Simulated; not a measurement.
# CH8ClNOSi: molecular dynamics (part 5 of 5)

Continued. System: CH8ClNOSi. Method: UKS revPBE-D4/STO-3G. It belongs to a series of runs on one base structure; here: dynamics from the start.

Geometry of the input (Å):
```
Si -0.2535  -0.9253  -0.0269
Cl -0.1766  0.1826  2.2025
H  -1.0012  -0.1530  -1.0087
H  0.9134  -1.7842  0.0199
N  -1.5007  -2.0393  0.3820
H  1.0520  0.7185  1.0727
O  1.1914  0.5511  -0.1766
C  0.9436  1.7609  -0.8379
H  -1.3482  -2.7866  1.0394
H  -2.4688  -1.7605  0.4029
H  0.7195  1.5484  -1.8848
H  0.0966  2.2942  -0.3982
H  1.8325  2.3932  -0.7864
```

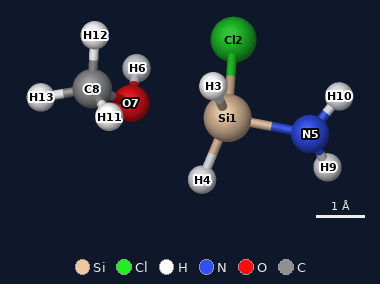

Fig. 1: The geometry at step 134 of the log (ball-and-stick view, seen at a tilt; atoms are numbered from 1 in the order of the input).

## Trajectory as extended XYZ, continued
```
13
Properties=species:S:1:pos:R:3:forces:R:3 step=116 time_fs=58.0 energy=-24811.77190 temperature=518.3
Si   -0.3048   -0.7737    0.0979   -0.2132  -0.1817  -1.2411
Cl   -0.2324    0.0550    2.1292    0.1720   0.5707   0.8177
H    -1.0269    0.1078   -0.8199   -0.2199   0.1018   0.3376
H     0.6663   -1.5593   -0.6763    0.0940  -0.0405   0.4356
N    -1.4064   -2.0462    0.4377    1.6025   0.2518  -2.0366
H     1.1322    1.1838    0.8343    0.1166  -1.0891   0.1255
O     1.2122    0.6165   -0.0457    0.4681   0.8493   1.2155
C     1.0367    1.6932   -1.0255   -0.9908   0.7482  -1.2720
H    -1.0089   -2.9636    0.5895    0.4020  -1.4918   0.3868
H    -2.2841   -1.9559    0.8864   -2.4083   0.3907   1.4765
H     0.5329    1.2027   -1.9212    0.2485   0.6948   0.5074
H     0.3597    2.5553   -0.5996    1.2494  -1.2298  -0.9320
H     2.0651    2.0272   -1.3512   -0.5210   0.4255   0.1791
13
Properties=species:S:1:pos:R:3:forces:R:3 step=119 time_fs=59.5 energy=-24811.79272 temperature=533.1
Si   -0.3047   -0.7707    0.0983   -0.2746   0.2381  -1.6254
Cl   -0.2371    0.0507    2.1333    0.2719   0.5647   0.6793
H    -1.0287    0.1641   -0.8185    0.0402  -0.4913   0.7262
H     0.7129   -1.5242   -0.6650   -0.2469  -0.1440   0.4951
N    -1.4070   -2.0502    0.4395    0.2941   0.2102  -1.4044
H     1.1670    1.0883    0.7927   -0.0821   1.5411   3.6461
O     1.2137    0.6326   -0.0566    0.5911  -2.3219  -2.0772
C     1.0406    1.6843   -1.0283   -0.3789   1.0367  -1.1792
H    -0.9981   -2.9735    0.5919    0.1467  -1.0568   0.3870
H    -2.2965   -1.9395    0.9310   -0.7202   0.1196   0.6861
H     0.5362    1.2014   -1.9168    0.2109   0.5205   0.2903
H     0.3754    2.5229   -0.6078    0.8000  -0.5829  -0.6958
H     2.0724    2.0324   -1.3405   -0.6520   0.3661   0.0720
13
Properties=species:S:1:pos:R:3:forces:R:3 step=122 time_fs=61.0 energy=-24811.77611 temperature=521.1
Si   -0.3048   -0.7676    0.0975   -0.1880   0.5778  -1.6913
Cl   -0.2417    0.0468    2.1378    0.3739   0.5932   0.6225
H    -1.0300    0.2101   -0.8020    0.1197  -0.8607   0.8433
H     0.7543   -1.4924   -0.6433   -0.4751  -0.2989   0.4504
N    -1.4072   -2.0540    0.4391   -1.1887  -0.6567  -0.2468
H     1.2006    1.0214    0.8227   -0.0376   1.7538   3.2516
O     1.2159    0.6459   -0.0699    0.5255  -3.2916  -1.5223
C     1.0438    1.6773   -1.0331    0.6443   0.9182  -0.9547
H    -0.9846   -3.0048    0.6025   -0.4394   0.2686   0.2603
H    -2.3239   -1.9206    0.9898    1.3986  -0.2532  -0.4921
H     0.5438    1.2110   -1.9067   -0.0208   0.1178  -0.2900
H     0.4074    2.4791   -0.6303   -0.2706   0.7838  -0.0965
H     2.0662    2.0456   -1.3285   -0.4418   0.3479  -0.1346
13
Properties=species:S:1:pos:R:3:forces:R:3 step=124 time_fs=62.0 energy=-24811.74474 temperature=498.5
Si   -0.3050   -0.7653    0.0962   -0.1066   0.6683  -1.5381
Cl   -0.2446    0.0443    2.1411    0.4471   0.6209   0.6153
H    -1.0296    0.2310   -0.7811    0.0656  -0.9425   0.7596
H     0.7765   -1.4745   -0.6233   -0.5401  -0.4152   0.3648
N    -1.4082   -2.0569    0.4385   -1.5332  -1.1194   0.2051
H     1.2224    0.9981    0.8828   -0.0926   0.8624   0.4137
O     1.2178    0.6523   -0.0799    0.5890  -2.9871   1.4766
C     1.0465    1.6735   -1.0373    1.1785   0.8473  -0.8679
H    -0.9800   -3.0244    0.6128   -0.6921   0.9616   0.1703
H    -2.3284   -1.9106    1.0248    2.0329  -0.3899  -0.9302
H     0.5489    1.2193   -1.9025   -0.1840  -0.1533  -0.6890
H     0.4270    2.4573   -0.6474   -1.0187   1.6879   0.3176
H     2.0564    2.0585   -1.3218   -0.1459   0.3591  -0.2980
13
Properties=species:S:1:pos:R:3:forces:R:3 step=127 time_fs=63.5 energy=-24811.58482 temperature=388.7
Si   -0.3054   -0.7614    0.0934    0.0045   0.4771  -1.0252
Cl   -0.2488    0.0410    2.1462    0.5618   0.6520   0.5930
H    -1.0281    0.2458   -0.7367   -0.1493  -0.7921   0.4217
H     0.8003   -1.4554   -0.5872   -0.5132  -0.5784   0.1769
N    -1.4116   -2.0629    0.4379   -1.1906  -1.1806   0.2008
H     1.2529    0.9771    0.9742   -0.3356   0.1388  -2.5237
O     1.2214    0.6586   -0.0930    0.7935  -2.8671   4.5761
C     1.0522    1.6693   -1.0449    0.9047   1.4079  -0.6521
H    -0.9855   -3.0359    0.6312   -0.6709   1.2353   0.0893
H    -2.2993   -1.9025    1.0606    1.7684  -0.3668  -0.9138
H     0.5531    1.2287   -1.9092   -0.2233  -0.3359  -0.8808
H     0.4374    2.4554   -0.6670   -1.2828   1.8590   0.4272
H     2.0402    2.0845   -1.3175    0.3327   0.3509  -0.4893
13
Properties=species:S:1:pos:R:3:forces:R:3 step=129 time_fs=64.5 energy=-24811.57464 temperature=380.8
Si   -0.3056   -0.7586    0.0910    0.0572   0.1076  -0.5159
Cl   -0.2514    0.0390    2.1499    0.6197   0.6442   0.5421
H    -1.0286    0.2459   -0.7016   -0.3570  -0.5196   0.0883
H     0.8099   -1.4494   -0.5608   -0.4327  -0.6596   0.0322
N    -1.4149   -2.0678    0.4376   -0.4836  -0.7897  -0.3242
H     1.2695    0.9657    1.0087   -0.4545   0.0540  -3.1955
O     1.2244    0.6606   -0.0985    0.8579  -2.8374   5.1759
C     1.0570    1.6678   -1.0507    0.0446   2.2538  -0.4620
H    -0.9973   -3.0292    0.6446   -0.3838   0.8635   0.0914
H    -2.2583   -1.9014    1.0736    0.8661  -0.1777  -0.4085
H     0.5534    1.2312   -1.9239   -0.0591  -0.2663  -0.6246
H     0.4293    2.4763   -0.6751   -0.7793   1.0552   0.1224
H     2.0327    2.1059   -1.3202    0.5045   0.2720  -0.5217
13
Properties=species:S:1:pos:R:3:forces:R:3 step=132 time_fs=66.0 energy=-24811.61851 temperature=411.4
Si   -0.3059   -0.7544    0.0872    0.1166  -0.6730   0.3660
Cl   -0.2549    0.0363    2.1556    0.6553   0.5795   0.3961
H    -1.0365    0.2380   -0.6485   -0.6800   0.0274  -0.4534
H     0.8169   -1.4524   -0.5210   -0.2767  -0.7050  -0.1746
N    -1.4203   -2.0762    0.4366    0.8213   0.1987  -1.7545
H     1.2863    0.9498    1.0035   -0.4773   0.2201  -3.0828
O     1.2298    0.6604   -0.1009    0.7875  -2.5545   4.6218
C     1.0640    1.6692   -1.0600   -1.1498   3.3700  -0.3619
H    -1.0202   -3.0061    0.6666    0.3476  -0.3156   0.1973
H    -2.1855   -1.9020    1.0885   -1.0476   0.3293   0.9193
H     0.5535    1.2306   -1.9557    0.3239  -0.0197   0.0854
H     0.4054    2.5231   -0.6861    0.1992  -0.4426  -0.3727
H     2.0303    2.1424   -1.3333    0.3799  -0.0146  -0.3860
13
Properties=species:S:1:pos:R:3:forces:R:3 step=134 time_fs=67.0 energy=-24811.66352 temperature=443.5
Si   -0.3060   -0.7519    0.0848    0.1468  -1.1525   0.8914
Cl   -0.2571    0.0347    2.1595    0.6412   0.5121   0.2745
H    -1.0495    0.2322   -0.6178   -0.8100   0.3348  -0.7299
H     0.8181   -1.4627   -0.4963   -0.1900  -0.6669  -0.2865
N    -1.4234   -2.0816    0.4346    1.0957   0.8267  -2.4213
H     1.2918    0.9417    0.9630   -0.3729   0.5363  -2.1980
O     1.2339    0.6584   -0.0990    0.6226  -2.2970   3.2700
C     1.0676    1.6733   -1.0666   -1.4729   3.6464  -0.3863
H    -1.0324   -2.9927    0.6835    0.8193  -1.0602   0.2936
H    -2.1466   -1.8993    1.1074   -1.7697   0.6018   1.5000
H     0.5569    1.2297   -1.9768    0.5307   0.1256   0.5202
H     0.3904    2.5512   -0.6972    0.6366  -1.1297  -0.5206
H     2.0334    2.1670   -1.3469    0.1226  -0.2775  -0.2070
13
Properties=species:S:1:pos:R:3:forces:R:3 step=137 time_fs=68.5 energy=-24811.78060 temperature=523.5
Si   -0.3061   -0.7488    0.0817    0.1372  -1.4720   1.3529
Cl   -0.2600    0.0326    2.1656    0.5894   0.4172   0.1140
H    -1.0832    0.2298   -0.5850   -0.7049   0.4446  -0.8534
H     0.8165   -1.4898   -0.4646   -0.1365  -0.4945  -0.3987
N    -1.4267   -2.0887    0.4286    0.0284   1.0234  -1.5726
H     1.2940    0.9411    0.8695   -0.0497   1.5433   1.1728
O     1.2409    0.6527   -0.0930    0.1897  -2.2325  -0.8696
C     1.0709    1.6850   -1.0770   -1.2661   3.2136  -0.3640
H    -1.0356   -2.9918    0.7141    0.9928  -1.0374   0.2519
H    -2.1182   -1.8846    1.1610   -0.9769   0.4709   0.7076
H     0.5717    1.2307   -1.9986    0.6174   0.2111   0.8116
H     0.3798    2.5724   -0.7231    0.8160  -1.4740  -0.4343
H     2.0395    2.1981   -1.3704   -0.2368  -0.6136   0.0818
13
Properties=species:S:1:pos:R:3:forces:R:3 step=140 time_fs=70.0 energy=-24811.76548 temperature=516.0
Si   -0.3062   -0.7468    0.0797   -0.0027  -1.2562   1.3765
Cl   -0.2625    0.0308    2.1718    0.5511   0.3659   0.0093
H    -1.1315    0.2363   -0.5701   -0.2280   0.1064  -0.6471
H     0.8119   -1.5274   -0.4413   -0.1708  -0.2026  -0.4440
N    -1.4300   -2.0944    0.4203   -1.1543   0.2241   0.4419
H     1.2951    0.9741    0.8020    0.1714   2.5500   4.4089
O     1.2481    0.6440   -0.0882   -0.1521  -2.2865  -4.6441
C     1.0720    1.7023   -1.0881   -0.4589   1.8776  -0.2703
H    -1.0185   -3.0111    0.7495    0.5377   0.2131  -0.1061
H    -2.1098   -1.8603    1.2285    0.4455  -0.0322  -0.9160
H     0.5993    1.2360   -2.0038    0.4012   0.1068   0.5496
H     0.3857    2.5631   -0.7578    0.3831  -0.9585  -0.0427
H     2.0409    2.2165   -1.3923   -0.3233  -0.7080   0.2842
13
Properties=species:S:1:pos:R:3:forces:R:3 step=142 time_fs=71.0 energy=-24811.87238 temperature=588.3
Si   -0.3062   -0.7461    0.0790   -0.1841  -0.9849   1.2429
Cl   -0.2640    0.0296    2.1759    0.5346   0.3490  -0.0315
H    -1.1671    0.2424   -0.5683    0.1794  -0.2203  -0.4332
H     0.8068   -1.5553   -0.4311   -0.2089   0.0315  -0.4451
N    -1.4331   -2.0979    0.4149   -1.4273  -0.3603   1.4521
H     1.2975    1.0248    0.8045    0.0458   1.8222   2.9861
O     1.2528    0.6365   -0.0881   -0.0516  -1.1468  -3.3644
C     1.0722    1.7159   -1.0958    0.2941   0.6136  -0.2219
H    -0.9999   -3.0233    0.7724    0.1790   1.0082  -0.3744
H    -2.1010   -1.8438    1.2649    0.9359  -0.2995  -1.6079
H     0.6228    1.2409   -2.0003    0.1312  -0.0562   0.1165
H     0.3949    2.5448   -0.7819   -0.2446  -0.1598   0.3379
H     2.0381    2.2203   -1.4037   -0.1834  -0.5966   0.3428
13
Properties=species:S:1:pos:R:3:forces:R:3 step=145 time_fs=72.5 energy=-24811.85399 temperature=575.5
Si   -0.3064   -0.7456    0.0786   -0.5286  -0.6814   0.9732
Cl   -0.2660    0.0281    2.1820    0.5109   0.3284  -0.0780
H    -1.2162    0.2467   -0.5726    0.7193  -0.6107  -0.1513
H     0.7953   -1.5958   -0.4237   -0.2371   0.3773  -0.4211
N    -1.4395   -2.1036    0.4088   -1.1735  -0.7414   1.9800
H     1.3012    1.1278    0.8522   -0.2370  -0.6162  -0.9210
O     1.2599    0.6243   -0.0912    0.2534   1.7149   0.4892
C     1.0730    1.7369   -1.1077    1.2589  -1.4235  -0.0886
H    -0.9696   -3.0224    0.7995   -0.1505   1.5052  -0.6058
H    -2.0710   -1.8248    1.2903    0.8859  -0.4599  -1.7703
H     0.6595    1.2467   -1.9946   -0.2910  -0.3198  -0.6001
H     0.4018    2.5174   -0.8110   -1.2748   1.1452   0.8601
H     2.0316    2.2162   -1.4148    0.2642  -0.2180   0.3338
13
Properties=species:S:1:pos:R:3:forces:R:3 step=147 time_fs=73.5 energy=-24811.69333 temperature=464.6
Si   -0.3067   -0.7455    0.0788   -0.7458  -0.6226   0.8004
Cl   -0.2671    0.0273    2.1860    0.4916   0.3064  -0.1193
H    -1.2410    0.2428   -0.5777    0.9619  -0.7277  -0.0340
H     0.7849   -1.6188   -0.4238   -0.2217   0.5645  -0.3982
N    -1.4448   -2.1080    0.4064   -0.6795  -0.6301   1.6152
H     1.3013    1.1926    0.8786   -0.3115  -1.7942  -2.2363
O     1.2647    0.6172   -0.0932    0.3266   3.1348   1.7727
C     1.0748    1.7497   -1.1157    1.2402  -2.2858   0.1035
H    -0.9507   -3.0045    0.8107   -0.1756   1.3233  -0.5945
H    -2.0404   -1.8174    1.2862    0.4071  -0.3796  -1.2873
H     0.6811    1.2472   -1.9969   -0.4556  -0.3781  -0.8440
H     0.3928    2.5108   -0.8208   -1.4384   1.3994   0.9237
H     2.0297    2.2104   -1.4181    0.6006   0.0898   0.2980
13
Properties=species:S:1:pos:R:3:forces:R:3 step=150 time_fs=75.0 energy=-24811.58196 temperature=386.0
Si   -0.3077   -0.7459    0.0796   -0.9786  -0.7312   0.6266
Cl   -0.2686    0.0261    2.1921    0.4512   0.2436  -0.2179
H    -1.2608    0.2241   -0.5859    1.1006  -0.6560   0.0083
H     0.7654   -1.6428   -0.4311   -0.1399   0.7363  -0.3692
N    -1.4535   -2.1154    0.4046    0.2938  -0.0954   0.0467
H     1.2959    1.2563    0.8776   -0.2672  -2.5547  -2.6159
O     1.2724    0.6103   -0.0943    0.2346   4.2207   2.0707
C     1.0790    1.7654   -1.1274    0.0808  -2.3950   0.3855
H    -0.9249   -2.9558    0.8173    0.1111   0.4077  -0.3031
H    -1.9896   -1.8122    1.2602   -0.7804   0.0360   0.2275
H     0.7054    1.2415   -2.0150   -0.4242  -0.1474  -0.6089
H     0.3556    2.5241   -0.8200   -0.4901   0.5158   0.4614
H     2.0383    2.2039   -1.4179    0.8082   0.4195   0.2885
```

## Results in brief

- outcome: finished
- mean temperature over the second half: 481 K
- trajectory: 150 steps, 75 fs
- ensemble: nve
- temperature in the input: 300.0 K
- time step: 0.5 fs
- potential energy (last step): −24811.5820 eV
- mean-field energy (last step): −24810.7435 eV
- largest force (length of the vector) (last step): 4.707 eV/Å
- wall time: 10 min
- peak memory: 0.11 GiB

## Notes

So short a trajectory is not equilibrated.

Hardware used: one thread of Arm Neoverse V1. The host was shared with other jobs. The program was a development build.
